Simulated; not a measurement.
# PbO: infrared lines

PbO, cubic, space group F4̄3m (No. 216), a = 5.664 Å. The modes were computed with PBE by linear response (a plane-wave cutoff of 420 eV and 12 × 12 × 12 k-points), at the computed lattice constants. Each line is drawn with a width of 8 cm⁻¹, chosen for the plot; the lines are those of transverse modes, and the longitudinal ones of polar modes lie higher.

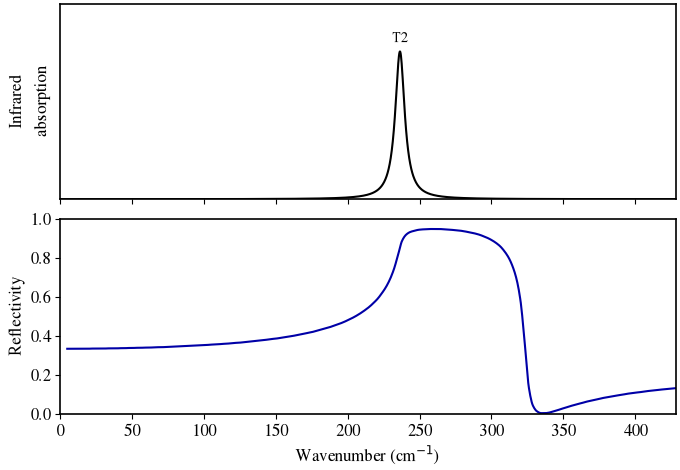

With two atoms in the primitive cell there are 3 optical modes. The two transverse ones lie at 236.4 cm⁻¹; the longitudinal one is lifted by its electric field. The vibrations raise the dielectric constant from 7.39 (electrons alone) to 13.90. By the Lyddane–Sachs–Teller relation the longitudinal partner of the single infrared mode then lies at 324 cm⁻¹. More than 80 % of the light is reflected from about 235 to 310 cm⁻¹: the reststrahlen band. The reflectivity treats each mode as an oscillator whose damping is assumed to be 2 % of its frequency. Away from the zone centre this structure has imaginary frequencies with PBE, so it isn't stable at this level.

The structure was drawn up for calculations; no measured crystal of this kind stands behind it.

The run (DFPT phonons, PBE, PbO, 2 atoms, k-mesh 12×12×12, cutoff 420 eV) took 31 s on 4 threads of Arm Neoverse V2, shared host.
